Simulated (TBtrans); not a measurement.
# Eigenchannels: two Ga atoms in an Ir chain

The transmission of two Ga atoms in an Ir chain is taken apart here into eigenchannels, independent ways through the junction (PBE in SIESTA and TBtrans, DZP basis). They are numbered by size at each energy, so that one number can stand for different waves at different energies. At some energies further channels pass something, which are left out here. The atoms stand where they were built, without relaxation. Spin–orbit coupling is left out. Both spins are treated alike.

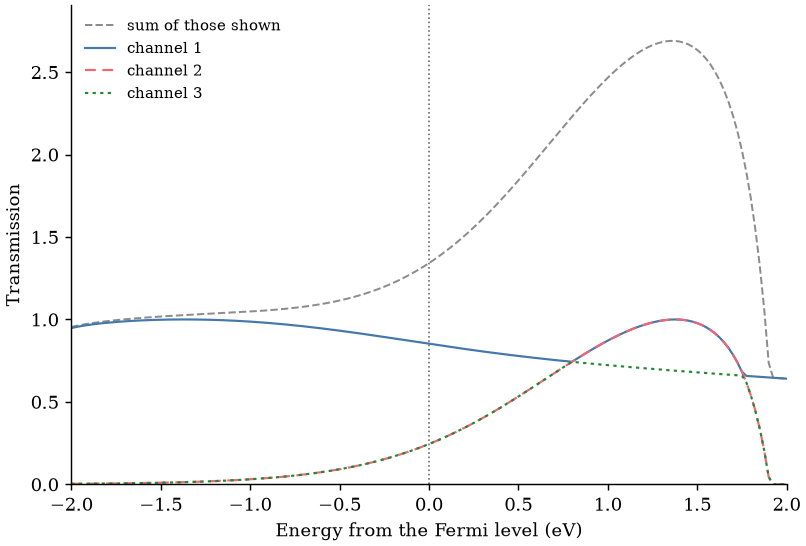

At the Fermi level channel 1, channel 2 and channel 3 pass 0.85, 0.24 and 0.24 of an electron wave for each spin; at low temperature one of them carries about 65 % of the current. In this window channel 2 passes more than a tenth only between −0.45 and 1.88 eV. The leads are straight, evenly spaced chains, which a free chain of such atoms needn't be.

Unless a measurement is named, the values are calculated.

Run time: 4.3 s on 4 MPI ranks of Arm Neoverse N1, shared host (TBtrans, transmission, PBE, GaIr6, 14 atoms, k-mesh 1×1×2, basis DZP, transverse mesh 1×1). The earlier runs whose files it reads are not counted.
